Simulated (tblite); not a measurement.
```xyz
36
charge 0, multiplicity 1
Li   -2.5100   -2.5097   -3.7673
I    -3.0958   -3.0956   -1.2967
Li   -2.7676   -2.7671    1.5377
I    -2.8650   -2.8642    4.2851
I    -3.0379   -0.0019   -4.5038
Li   -2.9178    0.0004   -1.5259
I    -3.1199    0.0004    1.2443
Li   -2.7614    0.0004    4.0465
Li   -2.5106    2.5123   -3.7660
I    -3.0962    3.0962   -1.2972
Li   -2.7679    2.7679    1.5372
I    -2.8655    2.8654    4.2849
I    -0.0020   -3.0377   -4.5035
Li    0.0004   -2.9173   -1.5258
I     0.0000   -3.1188    1.2450
Li   -0.0003   -2.7600    4.0469
Li    0.0001    0.0004   -4.3597
I    -0.0004   -0.0002   -1.4857
Li   -0.0002    0.0006    1.4203
I    -0.0006    0.0005    4.3417
I    -0.0011    3.0391   -4.5041
Li   -0.0003    2.9185   -1.5257
I    -0.0004    3.1205    1.2446
Li   -0.0006    2.7616    4.0467
Li    2.5119   -2.5098   -3.7660
I     3.0959   -3.0954   -1.2961
Li    2.7673   -2.7666    1.5379
I     2.8643   -2.8637    4.2856
I     3.0384   -0.0001   -4.5039
Li    2.9177    0.0007   -1.5255
I     3.1194    0.0006    1.2454
Li    2.7603    0.0009    4.0470
Li    2.5111    2.5117   -3.7657
I     3.0959    3.0965   -1.2966
Li    2.7670    2.7682    1.5375
I     2.8642    2.8657    4.2855
```

Describe the molecule in this file.

It has 36 atoms: 18 lithium and 18 iodine (Li18I18). This geometry has C4v symmetry.

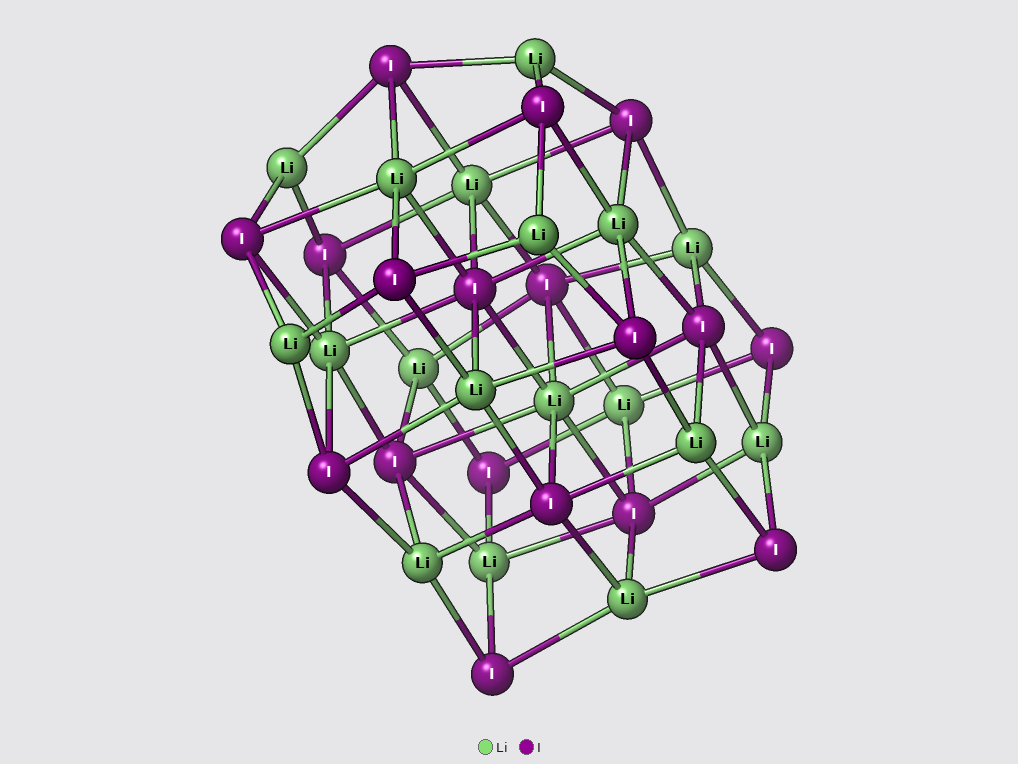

(Drawn from a calculation with tblite.)

Cost: the GFN1-xTB harmonic vibrations run behind this (36 atoms in its input) took 38 s of wall time on 8 threads of Intel Xeon Platinum 8488C, with a peak memory of 0.16 GiB. The host was shared with other jobs, which can slow a run.
